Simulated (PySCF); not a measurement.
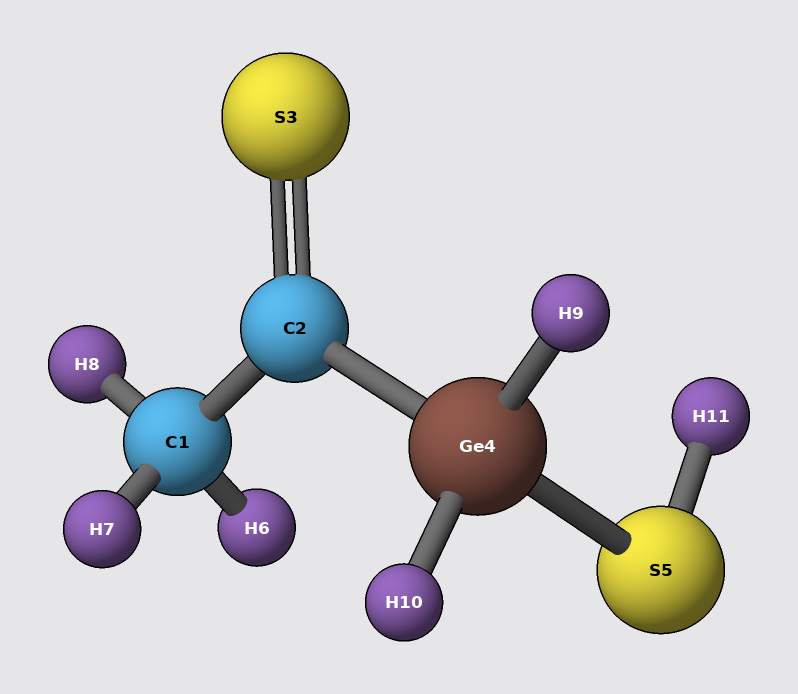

The questions are on isotropic NMR shieldings of the H atoms. The geometry was computed by an optimisation with PBE0-D3(BJ)/def2-SVP. No frequency run is at hand to confirm it as a minimum. Level of theory: GIAO PBE0/6-31G NMR shielding, non-relativistic, gas phase (PySCF 2.14.0).

List the isotropic NMR shieldings of the H atoms.

```tsv
atom	σ (ppm)
H6	28.18
H7	28.92
H8	29.27
H9	27.57
H10	26.99
H11	32.73
```

Time and hardware: the PBE0/6-31G NMR shielding run behind this (11 atoms in its input) took 8.8 s (wall time) on one thread (processor not recorded).
